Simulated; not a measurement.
# CH4AlF: what the fields show

Input file:

```
crystal:
  periodic: [false, false, false]
  atoms:
    - symbol: C
      position_ang: [-0.443705, -1.059167, 0.144442]
    - symbol: Al
      position_ang: [-0.738712, 0.867845, 0.207075]
    - symbol: F
      position_ang: [0.397850, -0.320802, 1.236052]
    - symbol: H
      position_ang: [-1.016882, -1.786139, 0.715758]
    - symbol: H
      position_ang: [-1.907872, 1.408010, 1.122548]
    - symbol: H
      position_ang: [0.154016, 1.783677, -0.720875]
    - symbol: H
      position_ang: [0.310586, -1.544464, -0.471141]
basis:
  gaussian:
    orbitals: def2-TZVPD
output: {forces: true, orbitals: {seedname: orbitals}}
hamiltonian:
  xc: pbe0
```

Command:

```sh
dft run input.yaml --threads 2 --pin off --max-ram 4350MiB --events-out events.jsonl --progress --plain --runs-dir runs
```

Geometry: r2SCAN-D4/def2-TZVP.

The calculation used isolated molecule in a Gaussian basis; Kohn-Sham density functional theory, functional PBE0.

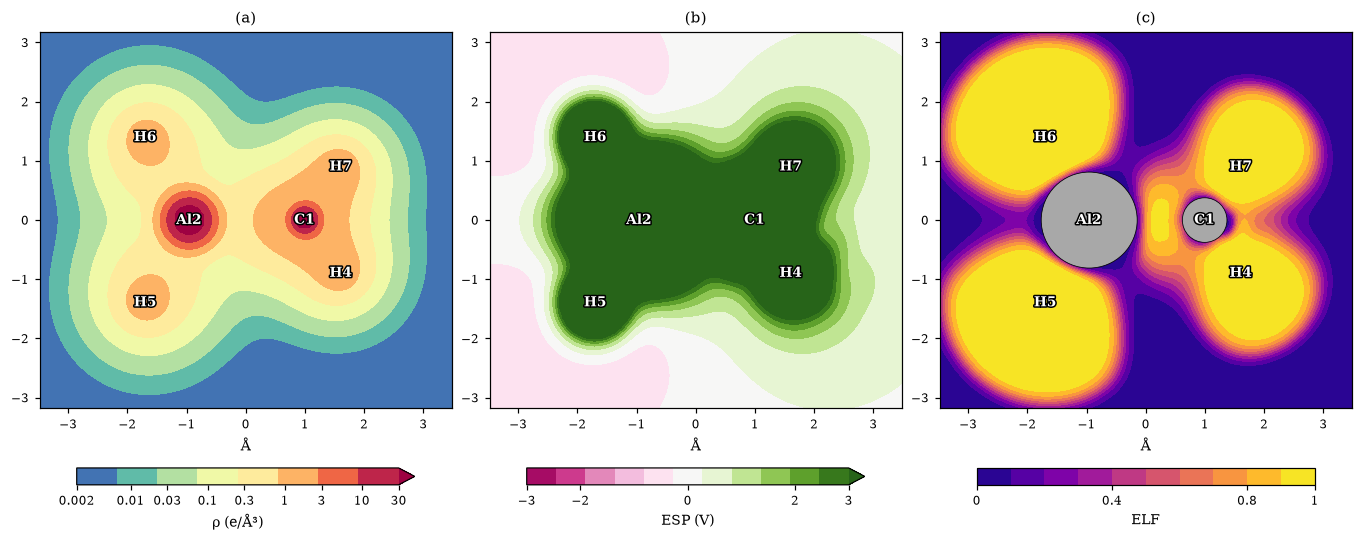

Figure 1. (a) electron density; (b) molecular electrostatic potential; (c) electron localisation function on the plane of atoms Al2, C1 and H4. Grey discs cover the atomic cores in the ELF map.

What do the fields say about this system?

- The plane passes through C, Al and H nuclei.
- C–Al (1.95 Å): ρ is about 0.65 e/Å³ halfway; the ELF peaks at about 0.95 between the atoms: a polar covalent bond.
- C–H (1.09 Å): the density is about 2.1 e/Å³ at the midpoint; the ELF climbs to about 1 towards the hydrogen, as it does in any bond to H; an ordinary covalent bond to hydrogen.
- Al–H (1.58 Å): ρ at the midpoint is about 0.56 e/Å³; the ELF climbs to about 1 towards the hydrogen.
- In this plane, outside the dense part of the molecule, the potential is most negative (−0.6 V) near H5 and H6.

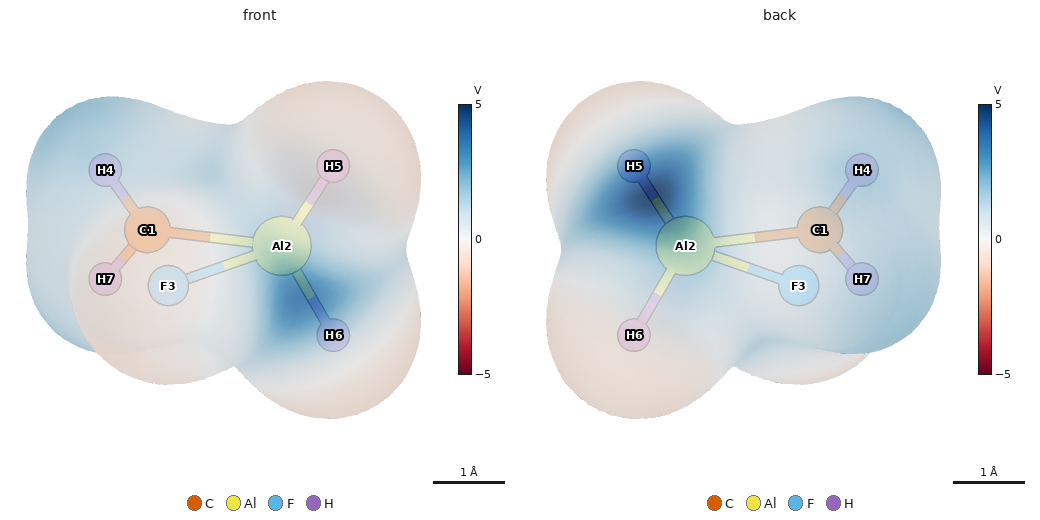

Figure 2. The electrostatic potential painted on the density surface at 0.004 e/bohr³, seen from the front and from behind; red is negative and blue positive.

Where is the surface potential most negative and most positive?

The most negative region (about −0.5 V, or −12 kcal/mol for a unit charge) lies over F3, H5 and H6, the most positive (about +4.7 V, or +108 kcal/mol for a unit charge) over Al2.

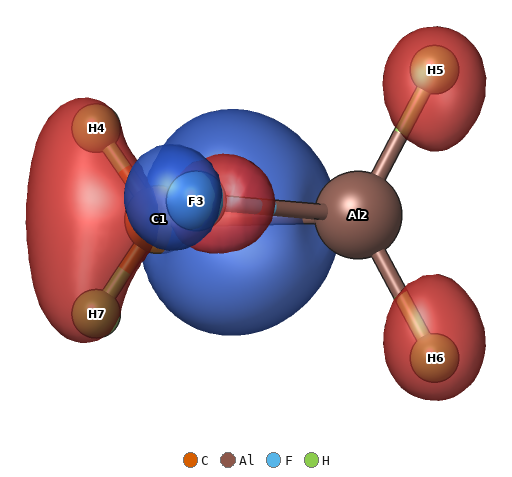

Figure 3. One frontier orbital at ±0.15 Å⁻³ᐟ² (blue and red are the two phases), seen across its widest extent.

Which orbital is it: HOMO or LUMO?

The HOMO, at −8.27 eV. Its weight (Hirshfeld) is mainly on C1 (about 50 %), Al2 (about 20 %) and F3 (about 10 %).

Cost: the run behind this (7 atoms in its input) took 1.9 s of wall time on 2 threads of Arm Neoverse V2. The host was shared, and the program was a development build.
